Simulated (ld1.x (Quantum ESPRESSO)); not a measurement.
# A TM potential for Nb, from input to tests

Task: generate the file, and judge it by its errors in other configurations, its logarithmic derivatives, its ghosts and its cutoff.

The numbers are computed with ld1.x (Quantum ESPRESSO) 7.5 (PBE, scalar-relativistic, spin-unpolarised reference atom).

### Step 1. The design

The settings as typed:

* element: niobium (Nb, Z = 41)
* type: norm-conserving Troullier–Martins (Kleinman–Bylander form)
* frozen core: [Kr]
* valence charge: 5
* reference configuration: 4d4 5s1 5p0
* partial waves: 5s (bound): rc 2.20 bohr; 5p (bound, empty): rc 3.85 bohr; 4d (bound): rc 1.55 bohr
* local potential: the d channel
* core correction: a·sin(br)/r model core inside 1.10 bohr

### Step 2. Generating the potential

The input, Nb.in:

```
 &input
   title='Nb', zed=41., rel=1, dft='PBE', iswitch=3,
   config='[Kr] 4d4 5s1 5p0',
   nld=3, rlderiv=4.20, eminld=-2.0, emaxld=5.0, deld=0.02
 /
 &inputp
   pseudotype=2, tm=.true., lloc=2,
   nlcc=.true., rcore=1.10,
   file_pseudopw='Nb.UPF', file_wfcaegen='ae.wfc', file_wfcncgen='nc.wfc', file_beta='beta', file_chi='chi'
 /
3
5S  1  0   1.00   0.00  2.20  2.20  0.0
5P  2  1   0.00   0.00  3.85  3.85  0.0
4D  3  2   4.00   0.00  1.55  1.55  0.0
 &test
   configts(1)='4d4 5s1 5p0'
 /
```

Started as:

```bash
$ ld1.x < Nb.in > Nb.out
```

Output in Nb.out (without the banner and most projector matrices):

```text
     Program LD1 v.7.5
     --------------------------- All-electron run ----------------------------

     Nb
     scalar relativistic calculation

     atomic number is 41.00
     dft =PBE   lsd =0 sic =0 latt =0  beta=0.20 tr2=1.0E-14
     Exchange-correlation= PBE
                           (   1   4   3   4   0   0   0)
     mesh =1227 r(mesh) = 100.62774 a.u. xmin = -7.00 dx = 0.01250
     1 Ry =  13.60569312 eV, c = 137.03599908

     n l     nl                  e(Ry)          e(Ha)          e(eV)
     1 0     1S 1( 2.00)     -1382.4059      -691.2029    -18808.5898
     2 0     2S 1( 2.00)      -193.3636       -96.6818     -2630.8458
     2 1     2P 1( 6.00)      -172.6539       -86.3269     -2349.0758
     3 0     3S 1( 2.00)       -32.2625       -16.1312      -438.9531
     3 1     3P 1( 6.00)       -25.4924       -12.7462      -346.8419
     4 0     4S 1( 2.00)        -4.2918        -2.1459       -58.3934
     4 1     4P 1( 6.00)        -2.5372        -1.2686       -34.5207
     3 2     3D 1(10.00)       -14.4271        -7.2136      -196.2913
     4 2     4D 1( 4.00)        -0.2234        -0.1117        -3.0401
     5 0     5S 1( 1.00)        -0.2927        -0.1463        -3.9817
     5 1     5P 1( 0.00)        -0.0816        -0.0408        -1.1108

     final scf error:  2.6E-15 reached in  33 iterations

     Etot =   -7639.229153 Ry,   -3819.614576 Ha, -103937.007546 eV

     Ekin =    7865.606760 Ry,    3932.803380 Ha,  107017.031802 eV
     Encl =  -18404.451792 Ry,   -9202.225896 Ha, -250405.323176 eV
     Eh   =    3136.952470 Ry,    1568.476235 Ha,   42680.412646 eV
     Exc  =    -237.336591 Ry,    -118.668295 Ha,   -3229.128818 eV

     normalization and overlap integrals

     s(1S/1S) =  1.000000  <r> =   0.0361  <r2> =    0.0018  r(max) =   0.0235
     s(2S/2S) =  1.000000  <r> =   0.1580  <r2> =    0.0294  r(max) =   0.1335
     s(2P/2P) =  1.000000  <r> =   0.1377  <r2> =    0.0232  r(max) =   0.1066
     s(3S/3S) =  1.000000  <r> =   0.4432  <r2> =    0.2251  r(max) =   0.3961
     s(3P/3P) =  1.000000  <r> =   0.4458  <r2> =    0.2314  r(max) =   0.3912
     s(4S/4S) =  1.000000  <r> =   1.1592  <r2> =    1.5246  r(max) =   1.0371
     s(4P/4P) =  1.000000  <r> =   1.3033  <r2> =    1.9519  r(max) =   1.1179
     s(3D/3D) =  1.000000  <r> =   0.4330  <r2> =    0.2261  r(max) =   0.3325
     s(4D/4D) =  1.000000  <r> =   2.2153  <r2> =    6.2771  r(max) =   1.4902
     s(5S/5S) =  1.000000  <r> =   3.7295  <r2> =   16.0135  r(max) =   3.0769
     s(5P/5P) =  1.000000  <r> =   5.4740  <r2> =   35.3447  r(max) =   4.2585

     ------------------------ End of All-electron run ------------------------

     --------------------- Generating NC pseudopotential ---------------------

      Generating local pot.: lloc=2, matching radius rcloc =   1.5500

      Computing core charge for nlcc:

       r > 1.10 : true rho core
       r < 1.10 : rho core = a sin(br)/r    a=   9.92  b=   2.00

      Integrated core pseudo-charge :  10.24

      Wfc   5S  rcut= 2.196  Using Troullier-Martins method

      Wfc   5P  rcut= 3.805  Using Troullier-Martins method

     ------------------- End of pseudopotential generation -------------------

     [... the all-electron block is printed once more ...]


     Computing logarithmic derivative in   4.17952
     Computing logarithmic derivative in   4.17952
     Computing the partial wave expansion
     R is outside the sphere for l=    0 j= 0.00
     R is outside the sphere for l=    1 j= 0.00
       no projector for channel:   2

     ---------------------- Testing the pseudopotential ----------------------

     Nb
     scalar relativistic calculation

     atomic number is 41.00   valence charge is  5.00
     dft =PBE   lsd =0 sic =0 latt =0  beta=0.20 tr2=1.0E-14
     mesh =1227 r(mesh) = 100.62774 xmin = -7.00 dx = 0.01250

     n l     nl             e AE (Ry)        e PS (Ry)    De AE-PS (Ry)
     3 2     4D   1( 4.00)       -0.22345       -0.22344       -0.00001
     1 0     5S   1( 1.00)       -0.29265       -0.29265       -0.00000
     2 1     5P   1( 0.00)       -0.08164       -0.08164       -0.00000

     eps = 1.8E-15  iter =  8

     Etot =   -7639.229153 Ry,   -3819.614576 Ha, -103937.007546 eV
     Etotps =   -23.527311 Ry,     -11.763655 Ha,    -320.105373 eV

     Ekin =      12.203196 Ry,       6.101598 Ha,     166.032940 eV
     Encl =     -27.545379 Ry,     -13.772689 Ha,    -374.773969 eV
     Ehrt =       9.204788 Ry,       4.602394 Ha,     125.237521 eV
     Ecxc =     -17.796927 Ry,      -8.898464 Ha,    -242.139531 eV
     (Ecc =     -13.506546 Ry,      -6.753273 Ha,    -183.765917 eV)
     Epseu=       0.407011 Ry,       0.203505 Ha,       5.537666 eV

     ---------------------- End of pseudopotential test ----------------------
```

Run time: 2.8 s. Hardware: 1 thread of Intel Xeon Platinum 8375C at 2.90GHz, shared host. (Generation and the later configuration tests together.)

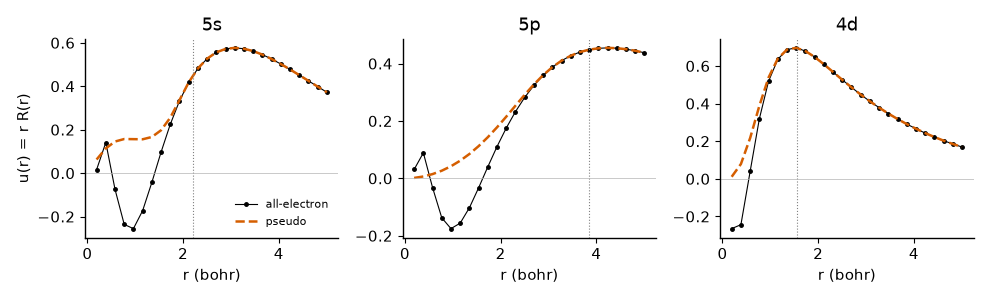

All-electron and pseudo partial waves (5s, 5p, 4d), with the matching radii dotted. The curves join 26 sampled radii, too few to resolve the innermost nodes.

### Step 3. Transferability test

The input, Nb.test.in:

```
 &input
   title='Nb', zed=41., rel=1, dft='PBE', iswitch=2,
   config='[Kr] 4d4 5s1 5p0'
 /
 &test
   file_pseudo='Nb.UPF', nconf=8,
   configts(1)='4d4 5s1 5p0',
   configts(2)='4d4 5s0 5p0',
   configts(3)='4d3 5s0 5p0',
   configts(4)='4d2 5s0 5p0',
   configts(5)='4d5 5s0 5p0',
   configts(6)='4d4 5s0 5p1',
   configts(7)='4d1 5s0 5p0',
   configts(8)='4d3 5s1 5p1'
 /
```

Started as:

```bash
$ ld1.x < Nb.test.in > Nb.test.out
```

Nb.test.out, the pseudopotential blocks, each with the warnings that came before it:

```text
     ---------------------- Testing the pseudopotential ----------------------

     Nb
     scalar relativistic calculation

     atomic number is 41.00   valence charge is  5.00
     dft =PBE   lsd =0 sic =0 latt =0  beta=0.20 tr2=1.0E-14
     mesh =1227 r(mesh) = 100.62774 xmin = -7.00 dx = 0.01250

     n l     nl             e AE (Ry)        e PS (Ry)    De AE-PS (Ry)
     3 2     4D   1( 4.00)       -0.22345       -0.22344       -0.00001
     1 0     5S   1( 1.00)       -0.29265       -0.29265       -0.00000
     2 1     5P   1( 0.00)       -0.08164       -0.08164       -0.00000

     eps = 9.4E-15  iter =  7

     Etot =   -7639.229153 Ry,   -3819.614576 Ha, -103937.007546 eV
     Etotps =   -23.527311 Ry,     -11.763655 Ha,    -320.105371 eV

     Ekin =      12.203195 Ry,       6.101598 Ha,     166.032930 eV
     Encl =     -27.545378 Ry,     -13.772689 Ha,    -374.773956 eV
     Ehrt =       9.204788 Ry,       4.602394 Ha,     125.237517 eV
     Ecxc =     -17.796927 Ry,      -8.898464 Ha,    -242.139528 eV
     (Ecc =     -13.506546 Ry,      -6.753273 Ha,    -183.765917 eV)
     Epseu=       0.407011 Ry,       0.203505 Ha,       5.537666 eV

     ---------------------- End of pseudopotential test ----------------------

     ---------------------- Testing the pseudopotential ----------------------

     Nb
     [...]
     n l     nl             e AE (Ry)        e PS (Ry)    De AE-PS (Ry)
     3 2     4D   1( 4.00)       -0.68415       -0.68314       -0.00102
     1 0     5S   1( 0.00)       -0.69244       -0.69365        0.00121
     2 1     5P   1( 0.00)       -0.42277       -0.42435        0.00158

     eps = 4.9E-15  iter =  8

     Etot =   -7638.741336 Ry,   -3819.370668 Ha, -103930.370459 eV
     Etotps =   -23.038838 Ry,     -11.519419 Ha,    -313.459354 eV
     dEtot_ae =       0.487817 Ry
     dEtot_ps =       0.488473 Ry,   Delta E=      -0.000656 Ry

     [...]
     ---------------------- End of pseudopotential test ----------------------

     Warning: n=2, l=1 expected 0 nodes, found 1
     ---------------------- Testing the pseudopotential ----------------------

     Nb
     [...]
     n l     nl             e AE (Ry)        e PS (Ry)    De AE-PS (Ry)
     3 2     4D   1( 3.00)       -1.40379       -1.41776        0.01397  !
     1 0     5S   1( 0.00)       -1.24362       -1.24849        0.00487
     2 1     5P   1( 0.00)       -0.89815       -0.89815        0.00000

     eps = 6.1E-18  iter =  7

     Etot =   -7637.709395 Ry,   -3818.854697 Ha, -103916.330190 eV
     Etotps =   -22.002242 Ry,     -11.001121 Ha,    -299.355754 eV
     dEtot_ae =       1.519758 Ry
     dEtot_ps =       1.525069 Ry,   Delta E=      -0.005311 Ry

     [...]
     ---------------------- End of pseudopotential test ----------------------

     ---------------------- Testing the pseudopotential ----------------------

     Nb
     [...]
     n l     nl             e AE (Ry)        e PS (Ry)    De AE-PS (Ry)
     3 2     4D   1( 2.00)       -2.24874       -2.30131        0.05256  !
     1 0     5S   1( 0.00)       -1.87832       -1.89906        0.02074  !
     2 1     5P   1( 0.00)       -1.46106       -1.46106        0.00000

     eps = 9.3E-15  iter =  5

     Etot =   -7635.892190 Ry,   -3817.946095 Ha, -103891.605858 eV
     Etotps =   -20.153811 Ry,     -10.076906 Ha,    -274.206572 eV
     dEtot_ae =       3.336963 Ry
     dEtot_ps =       3.373500 Ry,   Delta E=      -0.036537 Ry

     [...]
     ---------------------- End of pseudopotential test ----------------------

     ---------------------- Testing the pseudopotential ----------------------

     Nb
     [...]
     n l     nl             e AE (Ry)        e PS (Ry)    De AE-PS (Ry)
     3 2     4D   1( 5.00)       -0.14045       -0.13999       -0.00047
     1 0     5S   1( 0.00)       -0.25480       -0.25763        0.00283
     2 1     5P   1( 0.00)       -0.06511       -0.06757        0.00246

     eps = 3.7E-15  iter =  9

     Etot =   -7639.135845 Ry,   -3819.567922 Ha, -103935.738028 eV
     Etotps =   -23.431902 Ry,     -11.715951 Ha,    -318.807273 eV
     dEtot_ae =       0.093308 Ry
     dEtot_ps =       0.095408 Ry,   Delta E=      -0.002101 Ry

     [...]
     ---------------------- End of pseudopotential test ----------------------

     ---------------------- Testing the pseudopotential ----------------------

     Nb
     [...]
     n l     nl             e AE (Ry)        e PS (Ry)    De AE-PS (Ry)
     3 2     4D   1( 4.00)       -0.30687       -0.30769        0.00083
     1 0     5S   1( 0.00)       -0.35182       -0.35186        0.00005
     2 1     5P   1( 1.00)       -0.12887       -0.12877       -0.00010

     eps = 3.1E-15  iter =  9

     Etot =   -7639.012213 Ry,   -3819.506106 Ha, -103934.055931 eV
     Etotps =   -23.310279 Ry,     -11.655139 Ha,    -317.152499 eV
     dEtot_ae =       0.216940 Ry
     dEtot_ps =       0.217032 Ry,   Delta E=      -0.000092 Ry

     [...]
     ---------------------- End of pseudopotential test ----------------------

     ---------------------- Testing the pseudopotential ----------------------

     Nb
     [...]
     n l     nl             e AE (Ry)        e PS (Ry)    De AE-PS (Ry)
     3 2     4D   1( 1.00)       -3.19116       -3.30653        0.11537  !
     1 0     5S   1( 0.00)       -2.57904       -2.63613        0.05709  !
     2 1     5P   1( 0.00)       -2.09353       -2.09353        0.00000

     eps = 5.2E-16  iter =  5

     Etot =   -7633.179652 Ry,   -3816.589826 Ha, -103854.699896 eV
     Etotps =   -17.359140 Ry,      -8.679570 Ha,    -236.183133 eV
     dEtot_ae =       6.049501 Ry
     dEtot_ps =       6.168171 Ry,   Delta E=      -0.118670 Ry

     [...]
     ---------------------- End of pseudopotential test ----------------------

     BEWARE! Errors in PS-KS equations
     ---------------------- Testing the pseudopotential ----------------------

     Nb
     [...]
     n l     nl             e AE (Ry)        e PS (Ry)    De AE-PS (Ry)
     3 2     4D   1( 3.00)       -0.42590       -0.84654        0.42064  !
     1 0     5S   1( 1.00)       -0.40176       -0.77188        0.37012  !
     2 1     5P   1( 1.00)       -0.15257       -0.15257        0.00000

     eps = 4.7E-15  iter = 29

     Etot =   -7639.024018 Ry,   -3819.512009 Ha, -103934.216552 eV
     Etotps =   -23.161112 Ry,     -11.580556 Ha,    -315.122986 eV
     dEtot_ae =       0.205134 Ry
     dEtot_ps =       0.366199 Ry,   Delta E=      -0.161064 Ry

     [...]
     ---------------------- End of pseudopotential test ----------------------
```

1 test gave no usable energy difference (4d3 5s1 5p1).

Excitation and ionisation energies from 4d4 5s1 5p0, with the error of the potential. A star marks tests that logged a warning.

```tsv
valence configuration	charge	ΔE all-electron (eV)	error AE − PS (meV)
4d4 5s0 5p0	+1	6.637	-8.9
4d3 5s0 5p0 *	+2	20.677	-72
4d2 5s0 5p0	+3	45.402	-497
4d5 5s0 5p0	0	1.270	-29
4d4 5s0 5p1	0	2.952	-1.3
4d1 5s0 5p0	+4	82.308	-1615
```

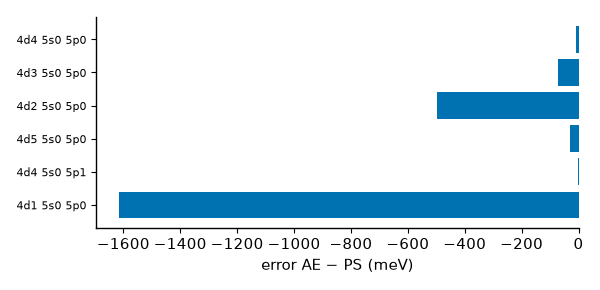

Error of the potential in each test configuration.

### Step 4. Does it scatter like the atom?

Taken from the files of the generation run. The phase is arctan(r·u′/u) with u = r·R, unwrapped, with energies in Ry. A pole is an energy at which the radial function vanishes at the test radius. The pseudo phase is shifted by a multiple of π to meet the all-electron one at the reference energy. Levels narrower than the energy grid can be missing from the poles. The last column is the largest difference on the grid between −1 and +1 Ry.

| channel | radius (bohr) | reference (Ry) | poles AE | poles PS | window around the reference with phases within 0.05 rad (Ry) | largest difference near zero (rad) |
| --- | --- | --- | --- | --- | --- | --- |
| s | 4.18 | -0.29 | 0.17, 3.26 | 0.17, 2.60 | below 1.0 | 0.023 |
| p | 4.18 | -0.08 | 0.74, 3.99 | -1.51, 0.73, 3.44 | -1.5 to 1.5 | 0.007 |
| d | 4.18 | -0.22 | -0.14, 1.91 | -0.14, 1.90 | below 3.4 | 0.002 |

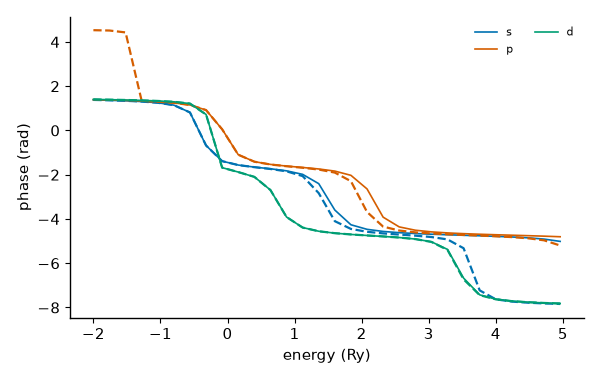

All-electron (solid) and pseudo (dashed) phases against energy.

### Step 5. Cutoff and ghost test in a Bessel basis

This step uses the generator's waves and projectors in a separate script. Basis: spherical Bessel functions vanishing at 20 bohr, q² up to the cutoff; potential fixed at the reference.

All-electron valence levels (Ry): 5s -0.2927, 5p -0.0816, 4d -0.2235. The lowest levels of each channel (Ry) by cutoff; the last column sums, over occupied levels, occupation times the distance from the level at 400 Ry. A positive value at high cutoff is not a bound level.

```csv
cutoff (Ry),s #1,s #2,p #1,p #2,d #1,f #1,Σ f·Δε (mRy)
8,-1.6403,-0.2407,-0.0816,0.0482,-0.0120,0.1018,897.7
12,-3.0972,-0.2854,-0.5304,-0.0816,-0.0833,0.1018,567.9
18,-3.7654,-0.2916,-1.1785,-0.0816,-0.1667,0.1018,228.1
25,-3.8630,-0.2918,-1.4300,-0.0816,-0.2027,0.1018,83.7
30,-3.8777,-0.2922,-1.4831,-0.0816,-0.2151,0.1018,33.7
40,-3.8868,-0.2923,-1.5078,-0.0816,-0.2226,0.1018,3.7
50,-3.8887,-0.2925,-1.5104,-0.0816,-0.2234,0.1018,0.4
60,-3.8889,-0.2925,-1.5104,-0.0816,-0.2234,0.1018,0.2
400,-3.8906,-0.2927,-1.5107,-0.0816,-0.2234,0.1018,0.0
```

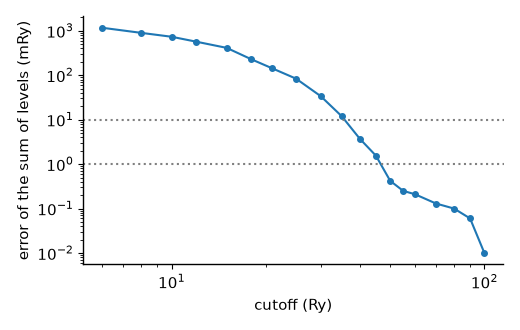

Occupation-weighted error of the valence levels against the cutoff; the dotted lines mark 10 and 1 mRy.

The sum stays within 10 mRy from 40 Ry and within 1 mRy from 50 Ry. The sum leaves out empty levels, which can need more. Ghost test: ghost states, bound below the all-electron valence or empty levels of the same l: s at -52.9 eV, p at -20.6 eV.

### Step 6. Summary of results

```
                                                quantity                                         value
               cutoffs for 10 and 1 mRy, occupied levels                               40 Ry and 50 Ry
                                            bound ghosts                s at -52.93 eV, p at -20.55 eV
                            largest test error (AE − PS)  -1615 meV, for 4d1 5s0 5p0 (1 test unsolved)
largest phase difference near zero energy, channels read                                     0.023 rad
```

What this shows: It has a bound ghost (s, p), a state that the atom doesn't have, and that rules the file out. By total energies transferability is poor: the largest error is 1615 meV on 82.3 eV, for 4d1 5s0 5p0. That test lies far up in energy; among those under 40 eV, nearer to bonding, the largest error is 72 meV. Of the tests 1 gave no usable energy difference, which is a warning in itself. The potential is of middling hardness: the looser tolerance needs 40 Ry. The slowest occupied level is 4d: taken alone it needs 40 Ry to come within 1 mRy, against 25 Ry for 5s. Near zero energy the phases of the channels with partial waves agree within 0.023 rad. The pseudo curves have a pole with no partner nearby in the atom's: p at -1.51 Ry. All of this concerns the isolated atom, not yet a solid.
